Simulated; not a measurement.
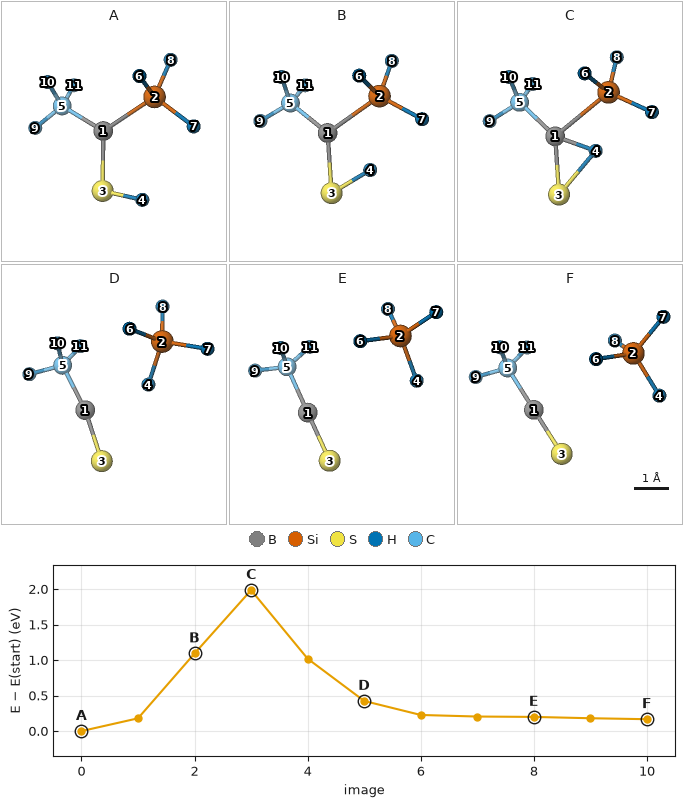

NEB run on CH₇BSSi. Images are numbered from 0 (start) to 10 (end). Frames A to F are images 0, 2, 3, 5, 8, 10. The picture is a ball-and-stick view, seen from a free direction.

Computed with RKS B3LYP-D4/def2-SVP. Run with 9 movable images; climbing image; force threshold 0.05 eV/Å; iteration limit 60; starting path through a guess of the saddle point.

### Describe the mechanism and the energy profile.

Breaking: B1–Si2 (2.03 → 2.24 at the top → 3.78 Å), S3–H4 (1.35 → 1.73 at the top → 3.56 Å). Forming: Si2–H4 (3.11 → 1.88 at the top → 1.49 Å). The energy climbs by 1.99 eV to image 3 and then falls by 1.82 eV, so the end point sits at +0.17 eV. The band is converged. At the top, the vibrational analysis gives one imaginary mode (1118i cm⁻¹), as a transition state must have.

Cost: 6.4 min on 2 threads of Arm Neoverse V1, with other jobs on the host, peak memory 0.21 GiB.
